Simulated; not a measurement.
# A ladder of settings on twisted Zr2CO2 MXene/1T-TaS2 bilayer, 21.79° (56 atoms)

Aim: see how far forces and energy of twisted Zr2CO2 MXene/1T-TaS2 bilayer, 21.79° (56 atoms) move when the settings change, and what each change costs. A setting counts as converged where the r.m.s. difference of forces stays under 1 % of the r.m.s. force.

Program: an electronic-structure code. Level of theory: Kohn-Sham DFT, PBE+D4, PAW (set soft_2), plane waves. Results are calculated unless marked as measured.

## (1) Set-up

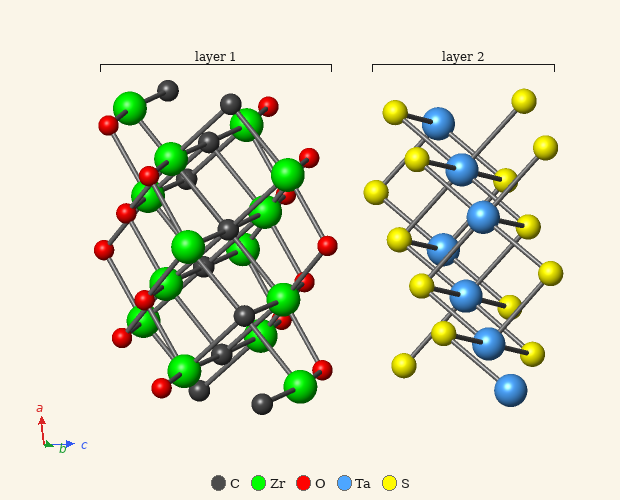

The starting structure, seen from the side, with the c axis across the page (carbon dark grey, zirconium green, oxygen red, tantalum blue, sulfur yellow). Some periodic images of atoms are drawn too.

The cell holds 56 atoms: 7 C, 14 Zr, 14 O, 7 Ta and 14 S. Its edges and angles: a = 8.824 Å, b = 8.824 Å, c = 22.570 Å, α = 90.0°, β = 90.0°, γ = 120.0°. It derives from Zr2CO2 and TaS2. Zr2CO2 MXene (a = 3.31 Å) under 1T-TaS2 (a = 3.36 Å), bilayer, commensurate cell of 7 unit cells a layer, twist 21.79 deg, both strained to the mean lattice constant; facing planes 2.91 Å apart; 12 Å of vacuum; layers as built, displaced by a Gaussian of 0.01 Å. Regions: layer 1, 35 atoms (7 C, 14 Zr and 14 O); layer 2, 21 atoms (7 Ta and 14 S). Vacuum lies along c.

Before any run, some limits are plain. The electron count is odd and the run has no spin polarisation. No spin–orbit coupling is included, so levels derived from the heavy atoms are approximate.

## (2) Plane-wave single point

This run is the reference for what follows, at a cutoff of 420 eV.

input.yaml reads:

```yaml
crystal:
  lattice:
    - [8.8236, 0.0, 0.0]
    - [-4.4118, 7.64146, 0.0]
    - [0.0, 0.0, 22.57]
  atoms:
    - { symbol: C, position: [0.00155, 0.99951, 0.36737] }
    - { symbol: Zr, position: [0.19377, 0.23998, 0.42861] }
    - { symbol: Zr, position: [0.23732, 0.04589, 0.30706] }
    - { symbol: O, position: [0.23793, 0.0466, 0.4692] }
    - { symbol: O, position: [0.19037, 0.23917, 0.26584] }
    - { symbol: C, position: [0.14157, 0.42809, 0.36718] }
    - { symbol: Zr, position: [0.33387, 0.66772, 0.429] }
    - { symbol: Zr, position: [0.38022, 0.47686, 0.30711] }
    - { symbol: O, position: [0.38294, 0.47771, 0.46957] }
    - { symbol: O, position: [0.33551, 0.66955, 0.26597] }
    - { symbol: C, position: [0.28912, 0.85834, 0.36754] }
    - { symbol: Zr, position: [0.47592, 0.09652, 0.42888] }
    - { symbol: Zr, position: [0.52247, 0.90161, 0.30681] }
    - { symbol: O, position: [0.5227, 0.90356, 0.47032] }
    - { symbol: O, position: [0.47669, 0.09491, 0.26596] }
    - { symbol: C, position: [0.42746, 0.28469, 0.36715] }
    - { symbol: Zr, position: [0.61983, 0.52483, 0.42865] }
    - { symbol: Zr, position: [0.66698, 0.33169, 0.30713] }
    - { symbol: O, position: [0.66795, 0.3344, 0.46886] }
    - { symbol: O, position: [0.61854, 0.52493, 0.26559] }
    - { symbol: C, position: [0.57014, 0.71504, 0.36937] }
    - { symbol: Zr, position: [0.76218, 0.95108, 0.4291] }
    - { symbol: Zr, position: [0.80974, 0.76353, 0.30758] }
    - { symbol: O, position: [0.80925, 0.76015, 0.46995] }
    - { symbol: O, position: [0.76186, 0.95268, 0.26594] }
    - { symbol: C, position: [0.71353, 0.14288, 0.36799] }
    - { symbol: Zr, position: [0.90296, 0.37953, 0.42807] }
    - { symbol: Zr, position: [0.95259, 0.19072, 0.30677] }
    - { symbol: O, position: [0.95507, 0.19302, 0.46929] }
    - { symbol: O, position: [0.90511, 0.38205, 0.26575] }
    - { symbol: C, position: [0.85488, 0.5696, 0.36795] }
    - { symbol: Zr, position: [0.04966, 0.81044, 0.42795] }
    - { symbol: Zr, position: [0.09588, 0.62104, 0.30742] }
    - { symbol: O, position: [0.09536, 0.61817, 0.46969] }
    - { symbol: O, position: [0.04862, 0.81045, 0.26493] }
    - { symbol: Ta, position: [0.468, 0.06504, 0.66618] }
    - { symbol: S, position: [0.7051, 0.25517, 0.73419] }
    - { symbol: S, position: [0.65811, 0.01701, 0.59787] }
    - { symbol: Ta, position: [0.3261, 0.34998, 0.66661] }
    - { symbol: S, position: [0.56385, 0.54059, 0.73435] }
    - { symbol: S, position: [0.51326, 0.30092, 0.59879] }
    - { symbol: Ta, position: [0.6084, 0.78006, 0.66551] }
    - { symbol: S, position: [0.84682, 0.96872, 0.73364] }
    - { symbol: S, position: [0.80003, 0.73094, 0.59845] }
    - { symbol: Ta, position: [0.89451, 0.20777, 0.66555] }
    - { symbol: S, position: [0.13284, 0.39686, 0.73402] }
    - { symbol: S, position: [0.08712, 0.16024, 0.59893] }
    - { symbol: Ta, position: [0.75376, 0.49542, 0.6668] }
    - { symbol: S, position: [0.98951, 0.68491, 0.73451] }
    - { symbol: S, position: [0.94373, 0.446, 0.59913] }
    - { symbol: Ta, position: [0.03724, 0.91957, 0.66653] }
    - { symbol: S, position: [0.27639, 0.11095, 0.73399] }
    - { symbol: S, position: [0.22649, 0.87343, 0.59813] }
    - { symbol: Ta, position: [0.17957, 0.63523, 0.66686] }
    - { symbol: S, position: [0.42135, 0.82621, 0.73443] }
    - { symbol: S, position: [0.37191, 0.58875, 0.59871] }
kpoints:
  mp_grid: { grid: [2, 2, 1] }
hamiltonian:
  xc: pbe
  dispersion: d4
scf:
  occupations: { method: fermi_dirac, width: 0.025 }
output:
  forces: true
  populations: intrinsic
  dos:
    method: { smearing: { sigma: 0.08 } }
    de: 0.1
    projected:
      site_lists:
        C: [C]
        O: [O]
        S: [S]
        Ta: [Ta]
        Zr: [Zr]
        layer_1: [0, 1, 2, 3, 4, 5, 6, 7, 8, 9, 10, 11, 12, 13, 14, 15, 16, 17, 18, 19, 20, 21, 22, 23, 24, 25, 26, 27, 28, 29, 30, 31, 32, 33, 34]
        layer_2: [35, 36, 37, 38, 39, 40, 41, 42, 43, 44, 45, 46, 47, 48, 49, 50, 51, 52, 53, 54, 55]
  eigenvalues: true
  write_density: true
  write_potential: true
  volumetric_format: npy
  elf: true
```

Run with:

```console
dft run input.yaml --threads 4 --pin off --max-ram 8192MiB --backend cpu --events-out ev --progress --plain --runs-dir out
```

Numbers of over 12 decimals in the logs are rounded to 6 here.

The log of the run:

```text
Engine: dft, aarch64-unknown-linux-gnu
Pseudopotentials: kind: paw
Pseudopotential: C, paw, valence charge 4, recommended cutoff 420 eV (normal), C.paw
Pseudopotential: Zr, paw, valence charge 12, recommended cutoff 420 eV (normal), Zr.paw
Pseudopotential: O, paw, valence charge 6, recommended cutoff 420 eV (normal), O.paw
Pseudopotential: Ta, paw, valence charge 13, recommended cutoff 420 eV (normal), Ta.paw
Pseudopotential: S, paw, valence charge 6, recommended cutoff 420 eV (normal), S.paw
[... 5 lines on functional and potentials left out ...]
Crystal: 56 atoms, lattice volume = 1521.786 Å³
Basis set: ecut = 420 eV, 29793 PW (Γ), exchange–correlation on 120×120×320 points (8 copies of the dense FFT grid, shifted against one another)
Bands: 284, of which v1, the nominal top of the filled ones, is band 228 counted from 1 (227 counted from 0)
Symmetry: 1 space group operations
Space group: P1 (ITA 1), of the structure as read, at distance tolerance 1.2e-4 Å
k-points: 4
[... 11 lines on functional and potentials left out ...]
Initial density: superposition of atomic densities (neutral atoms: chi_scale 0, normalization atom), corrected by the library's trained network
Initial wavefunctions: pseudopotential atomic-orbital guess
Functional: x = pbe(κ = 0.804, μ = 0.219515), c = pbe(β = 0.066725)
SCF iter   1: F=—  HF=-150504.639155 eV  |F-HF|=—  |Δ(HF+E_count)|=         —  Δρ=3.64e-3  dr2=5.62e-1  ethr=1.77e-3  ⟨swp⟩=8.2  Hψ=5244  notcnv=0  defer=36
preconditioner: auto → LDOS  [metal: Δε(μ)=0.007 eV  Ē_g=8.810 eV  σ=0.025 eV  W_gap=0.07  n_scr=286 (ndim 8)  ℏωp=16.1 eV  f_vac=0.413  D(μ)=43.91/eV (n_scr^D=310)  β→1.0]
SCF iter   2: F=—  HF=-150504.856516 eV  |F-HF|=—  |Δ(HF+E_count)|=   2.17e-1  Δρ=6.57e-3  dr2=1.91e0  ethr=1.23e-4  ⟨swp⟩=3.8  Hψ=2270  notcnv=0  defer=180
SCF iter   3: F=—  HF=-150504.592143 eV  |F-HF|=—  |Δ(HF+E_count)|=   2.64e-1  Δρ=1.60e-3  dr2=2.90e-1  ethr=1.23e-4  ⟨swp⟩=3.0  Hψ=1695  notcnv=0  defer=180
SCF iter   4: F=—  HF=-150504.589591 eV  |F-HF|=—  |Δ(HF+E_count)|=   2.55e-3  Δρ=2.01e-3  dr2=2.56e-1  ethr=6.38e-5  ⟨swp⟩=2.2  Hψ=1742  notcnv=0  defer=174
SCF iter   5: F=—  HF=-150504.553592 eV  |F-HF|=—  |Δ(HF+E_count)|=   3.60e-2  Δρ=8.75e-4  dr2=7.35e-2  ethr=5.63e-5  ⟨swp⟩=2.2  Hψ=1477  notcnv=0  defer=174
SCF iter   6: F=—  HF=-150504.549037 eV  |F-HF|=—  |Δ(HF+E_count)|=   4.55e-3  Δρ=9.00e-4  dr2=3.02e-2  ethr=1.61e-5  ⟨swp⟩=2.0  Hψ=1581  notcnv=0  defer=174
SCF iter   7: F=—  HF=-150504.544474 eV  |F-HF|=—  |Δ(HF+E_count)|=   4.56e-3  Δρ=3.12e-4  dr2=6.62e-3  ethr=6.65e-6  ⟨swp⟩=2.0  Hψ=1528  notcnv=0  defer=174
SCF iter   8: F=—  HF=-150504.544558 eV  |F-HF|=—  |Δ(HF+E_count)|=   8.43e-5  Δρ=2.21e-4  dr2=3.00e-3  ethr=1.46e-6  ⟨swp⟩=2.0  Hψ=1615  notcnv=0  defer=174
SCF iter   9: F=—  HF=-150504.544407 eV  |F-HF|=—  |Δ(HF+E_count)|=   1.51e-4  Δρ=1.39e-4  dr2=1.41e-3  ethr=6.59e-7  ⟨swp⟩=2.0  Hψ=1273  notcnv=0  defer=174
SCF iter  10: F=—  HF=-150504.544220 eV  |F-HF|=—  |Δ(HF+E_count)|=   1.87e-4  Δρ=1.03e-4  dr2=5.26e-4  ethr=3.10e-7  ⟨swp⟩=2.0  Hψ=1199  notcnv=0  defer=174
SCF iter  11: F=—  HF=-150504.544235 eV  |F-HF|=—  |Δ(HF+E_count)|=   1.52e-5  Δρ=8.70e-5  dr2=2.25e-4  ethr=1.16e-7  ⟨swp⟩=2.0  Hψ=1411  notcnv=0  defer=174
SCF iter  12: F=—  HF=-150504.544247 eV  |F-HF|=—  |Δ(HF+E_count)|=   1.19e-5  Δρ=4.09e-5  dr2=7.41e-5  ethr=4.95e-8  ⟨swp⟩=2.0  Hψ=1529  notcnv=0  defer=174
SCF iter  13: F=—  HF=-150504.543175 eV  |F-HF|=—  |Δ(HF+E_count)|=   1.07e-3  Δρ=1.94e-5  dr2=1.11e-5  ethr=1.63e-8  ⟨swp⟩=2.2  Hψ=1415  notcnv=0  defer=174
SCF iter  14: F=—  HF=-150504.543177 eV  |F-HF|=—  |Δ(HF+E_count)|=   2.26e-6  Δρ=1.33e-5  dr2=6.27e-6  ethr=2.45e-9  ⟨swp⟩=2.2  Hψ=1421  notcnv=0  defer=174
SCF iter  15: F=—  HF=-150504.543178 eV  |F-HF|=—  |Δ(HF+E_count)|=   8.46e-7  Δρ=1.02e-5  dr2=5.04e-6  ethr=1.38e-9  ⟨swp⟩=2.0  Hψ=1402  notcnv=0  defer=174
SCF iter  16: F=—  HF=-150504.543178 eV  |F-HF|=—  |Δ(HF+E_count)|=   3.88e-7  Δρ=7.73e-6  dr2=2.30e-6  ethr=1.11e-9  ⟨swp⟩=2.0  Hψ=1261  notcnv=0  defer=174
SCF iter  17: F=—  HF=-150504.543178 eV  |F-HF|=—  |Δ(HF+E_count)|=   3.85e-7  Δρ=5.05e-6  dr2=1.27e-6  ethr=5.06e-10  ⟨swp⟩=2.0  Hψ=1278  notcnv=0  defer=174
SCF iter  18: F=—  HF=-150504.543179 eV  |F-HF|=—  |Δ(HF+E_count)|=   1.15e-7  Δρ=3.18e-6  dr2=4.46e-7  ethr=2.80e-10  ⟨swp⟩=2.0  Hψ=1217  notcnv=0  defer=174
SCF iter  19: F=—  HF=-150504.543179 eV  |F-HF|=—  |Δ(HF+E_count)|=   8.51e-8  Δρ=2.52e-6  dr2=1.67e-7  ethr=9.81e-11  ⟨swp⟩=2.0  Hψ=1231  notcnv=0  defer=174
SCF iter  20: F=-150504.543179 eV  HF=-150504.543179 eV  |F-HF|=3.18e-8  |Δ(HF+E_count)|=   1.05e-7  Δρ=1.41e-6  dr2=4.49e-8  ethr=2.20e-11  ⟨swp⟩=22.8  Hψ=9985  notcnv=0
SCF 1 converged in 20 iterations: F = -150504.543179 eV  dr2 = 4.49e-8
  greatest PAW one-centre occupation: 0.999 electrons in one spin orbital (limit 2), on the Ta atom at site 47 (counted from 0), in its partial waves of l = 0
WARN: The output density's exchange-correlation potential varies sharply where the density is thin. Do not read a vacuum level from v_tot or v_xc, or from such a field of the output density. On a cell that repeats whose density bears no net charge and no dipole along the vacuum's axis use v_es (v_loc + v_h of the components); [...]
SCF converged after 20 iterations
Free energy (F): -150504.543179 eV
Harris-Foulkes:  -150504.543179 eV  (|F-HF|=3.18e-8)
Internal energy: -150504.456188 eV  (E = F + TS)
E sigma→0 (E₀):  -150504.499683 eV
Entropy (-TS):   -0.086991 eV (-1.553 meV/atom)
Fermi energy:    4.479229 eV
--- Per-component energies (eV) ---
  E_band       = -5962.220210
  E_kinetic    = 11809.261277
  E_local      = -236369.811914  (includes V_loc(G=0)·N_el)
  E_nonlocal   = 2426.751977
  E_hartree    = 112884.523776
  E_xc         = -6547.422401
  E_vxc        = -7093.381022  (∫ρ·V_xc dr)
  E_paw        = -111422.786474  (= ΣΔE_a)
  E_vpaw       = -2504.129502  (= ΣTr[D̂ρ^β])
  E_aug_tail   = 0.035508  (compensation charges beyond the density's cutoff)
  E_ewald      = 76726.854354
  E_disp       = -11.862291  (pairwise vdW)
  E_smearing   = -0.086991  (= −TS)
  E_closure    = -0.000000  (closes the sum)
  Σ components = -150504.543179   (vs F -150504.543179, Δ=0.00e0)
--- Forces (eV/Å), atoms counted from 1 ---
  atom   1  C     -0.15429193    -0.05093902     0.16511089
  atom   2  Zr    -0.31561667    -0.05680750     0.58775203
  atom   3  Zr     0.05498542     0.32217425    -0.86378995
  atom   4  O     -0.01618069     0.12618590    -0.26807096
  atom   5  O      0.03632410    -0.05591560     0.38190931
  atom   6  C      0.15814612     0.10596286     0.09906841
  atom   7  Zr    -0.07253632    -0.07973971     0.73746287
  atom   8  Zr     0.18339352    -0.23737041    -0.74321422
  atom   9  O     -0.02458653    -0.20586510    -0.38086300
  atom  10  O     -0.06913893    -0.21272702     0.28156844
  atom  11  C     -0.37826227    -0.15127045     0.11324425
  atom  12  Zr     0.30171954    -0.12073537     0.48682308
  atom  13  Zr    -0.01531824     0.53673962    -0.53517443
  atom  14  O     -0.00265888     0.10563299    -0.50471900
[...]
atom  55  S     -0.11308570    -0.01006726     0.17964982
  atom  56  S     -0.13832099    -0.02777938    -0.13403790
  max |Σ_I F_I| component: 8.46e-5 eV/Å
--- Band table (eV) ---
  k-point 0: bands = ["-64.3865", "-64.3761", "-64.3699", "-64.3482", [... 268 levels ...], "7.8360", "7.8478", "7.9800", "7.9927", "8.0031", "8.0072", "8.0286", "8.0470", "8.1588", "8.1633", "8.1826", "8.1974"]
[...]
--- intrinsic populations: 56 sites ---
  site symbol       q [e]
     0      C      4.9583
     1     Zr     10.8526
     2     Zr     10.8384
[...]
55      S      6.2581
  spilling = -0.000000 (of n_electrons = 455.000000)
```

The job ended after 1.9 min (4 threads of Arm Neoverse V2, shared host; peak memory 6.3 GiB).

The program notes that it cut back its work space to fit the memory limit and the exchange-correlation potential is rough where the density is thin.

Numbers from this run:

```yaml
free_energy: -150504.5432 eV
free_energy_per_atom: -2687.5811 eV/atom
scf_cycles: 20
r_m_s_force_component: 0.283 eV/Å
longest_force: 0.9267 eV/Å
fermi_energy: 4.479 eV
levels_partly_filled_by_over_2_per_cent: 14
potential_in_mid_vacuum_over_the_fermi_level: 4.993 eV
potential_4p5_a_over_the_upper_face: 5 eV
potential_4p5_a_under_the_lower_face: 4.983 eV
```

The r.m.s. force component of 0.28 eV/Å sets the scale for the differences below.

## (3) Functional RPBE+D4

This functional strengthens the gradient correction of exchange, which tends to weaken binding against PBE. Besides, the parameters of the dispersion term change with the functional.

This step: Kohn-Sham DFT, RPBE+D4, PAW (set soft_2), plane waves.

Changes to input.yaml since step 2:

```diff
@@ -10,3 +10,3 @@
 hamiltonian:
-  xc: pbe
+  xc: rpbe
   dispersion: d4
@@ -16,5 +16,5 @@
   forces: true
-  populations: intrinsic
+  populations: true
   dos:
-    method: { smearing: { sigma: 0.08 } }
+    method: { smearing: { sigma: 0.1 } }
     de: 0.1
@@ -30,5 +30 @@
   eigenvalues: true
-  write_density: true
-  write_potential: true
-  volumetric_format: npy
-  elf: true
```

The log of the run:

```text
[...]
Crystal: 56 atoms, lattice volume = 1521.786 Å³
Basis set: ecut = 420 eV, 29793 PW (Γ), exchange–correlation on 120×120×320 points (8 copies of the dense FFT grid, shifted against one another)
Bands: 284, of which v1, the nominal top of the filled ones, is band 228 counted from 1 (227 counted from 0)
Symmetry: 1 space group operations
[...]
k-points: 4
[...]
SCF iter   1: F=—  HF=-150782.027541 eV  |F-HF|=—  |Δ(HF+E_count)|=         —  Δρ=3.84e-3  dr2=5.75e-1  ethr=1.77e-3  ⟨swp⟩=8.2  Hψ=5103  notcnv=0  defer=76
[...]
SCF iter  19: F=—  HF=-150781.939846 eV  |F-HF|=—  |Δ(HF+E_count)|=   7.19e-9  Δρ=2.21e-6  dr2=1.69e-7  ethr=7.63e-11  ⟨swp⟩=2.0  Hψ=1157  notcnv=0  defer=174
SCF iter  20: F=-150781.939846 eV  HF=-150781.939846 eV  |F-HF|=1.82e-8  |Δ(HF+E_count)|=   6.16e-8  Δρ=1.08e-6  dr2=4.15e-8  ethr=2.20e-11  ⟨swp⟩=17.5  Hψ=5599  notcnv=0
SCF 1 converged in 20 iterations: F = -150781.939846 eV  dr2 = 4.15e-8
[...]
SCF converged after 20 iterations
Free energy (F): -150781.939846 eV
[...]
Internal energy: -150781.854797 eV  (E = F + TS)
E sigma→0 (E₀):  -150781.897322 eV
Entropy (-TS):   -0.085049 eV (-1.519 meV/atom)
Fermi energy:    4.583379 eV
[...]
Σ components = -150781.939846   (vs F -150781.939846, Δ=0.00e0)
--- Forces (eV/Å), atoms counted from 1 ---
  atom   1  C     -0.15299246    -0.05005780     0.16636128
  atom   2  Zr    -0.31518344    -0.05436077     0.55070860
  atom   3  Zr     0.05632759     0.32467588    -0.80680548
  atom   4  O     -0.01855785     0.12701169    -0.20448458
[...]
atom  56  S     -0.14040283    -0.02760808    -0.15413272
  max |Σ_I F_I| component: 6.75e-5 eV/Å
--- Band table (eV) ---
[...]
--- Löwdin populations: 56 sites ---
  site symbol       q [e]
     0      C      4.9141
     1     Zr     10.8247
     2     Zr     10.8116
[...]
55      S      6.2005
  spilling = 0.005579 (of n_electrons = 455.000000)
```

It took 1.7 min on 4 threads; peak memory 6.3 GiB; 6.6 min of CPU time.

Forces differ from the reference by 22 meV/Å r.m.s., 7.9 % of their size.

## (4) Dispersion off

The dispersion term is taken out, to show its share in the forces. Such a term doesn't depend on the density, so the levels stay.

This step: Kohn-Sham DFT, PBE, PAW (set soft_2), plane waves.

Changes to input.yaml since step 3:

```diff
@@ -10,4 +10,3 @@
 hamiltonian:
-  xc: rpbe
-  dispersion: d4
+  xc: pbe
 scf:
@@ -16,3 +15,3 @@
   forces: true
-  populations: true
+  populations: intrinsic
   dos:
```

The log of the run:

```text
[...]
Crystal: 56 atoms, lattice volume = 1521.786 Å³
Basis set: ecut = 420 eV, 29793 PW (Γ), exchange–correlation on 120×120×320 points (8 copies of the dense FFT grid, shifted against one another)
Bands: 284, of which v1, the nominal top of the filled ones, is band 228 counted from 1 (227 counted from 0)
Symmetry: 1 space group operations
[...]
k-points: 4
[...]
SCF iter   1: F=—  HF=-150492.776864 eV  |F-HF|=—  |Δ(HF+E_count)|=         —  Δρ=3.64e-3  dr2=5.62e-1  ethr=1.77e-3  ⟨swp⟩=8.2  Hψ=5244  notcnv=0  defer=36
[...]
SCF iter  19: F=—  HF=-150492.680888 eV  |F-HF|=—  |Δ(HF+E_count)|=   8.51e-8  Δρ=2.52e-6  dr2=1.67e-7  ethr=9.81e-11  ⟨swp⟩=2.0  Hψ=1231  notcnv=0  defer=174
SCF iter  20: F=-150492.680888 eV  HF=-150492.680888 eV  |F-HF|=3.17e-8  |Δ(HF+E_count)|=   1.05e-7  Δρ=1.41e-6  dr2=4.50e-8  ethr=2.20e-11  ⟨swp⟩=17.0  Hψ=5465  notcnv=0
SCF 1 converged in 20 iterations: F = -150492.680888 eV  dr2 = 4.50e-8
[...]
SCF converged after 20 iterations
Free energy (F): -150492.680888 eV
[...]
Internal energy: -150492.593897 eV  (E = F + TS)
E sigma→0 (E₀):  -150492.637392 eV
Entropy (-TS):   -0.086991 eV (-1.553 meV/atom)
Fermi energy:    4.479229 eV
[...]
Σ components = -150492.680888   (vs F -150492.680888, Δ=0.00e0)
--- Forces (eV/Å), atoms counted from 1 ---
  atom   1  C     -0.15504320    -0.04884845     0.15713740
  atom   2  Zr    -0.31612805    -0.05723679     0.54239597
  atom   3  Zr     0.05439913     0.32137562    -0.90053099
  atom   4  O     -0.01708659     0.12420042    -0.21932561
[...]
atom  56  S     -0.13770027    -0.02984732    -0.14773779
  max |Σ_I F_I| component: 8.28e-5 eV/Å
--- Band table (eV) ---
[...]
--- intrinsic populations: 56 sites ---
  site symbol       q [e]
     0      C      4.9583
     1     Zr     10.8526
     2     Zr     10.8384
[...]
55      S      6.2581
  spilling = 0.000000 (of n_electrons = 455.000000)
```

Elapsed: 98 s, on 4 threads; peak memory 6.3 GiB.

Forces differ from the reference by 33 meV/Å r.m.s., 12 % of their size.

(Continued in part 2 of 3.)

[Logs are printed without paths, hosts, clocks, repeated set-up lines and the standing remarks that a program may print on its own settings, such as how far it seeks lower states.]

[Hosts, paths, dates, database ids (printed as entryN), source tags and the programs' standing remarks are cut or masked in the printed files.]
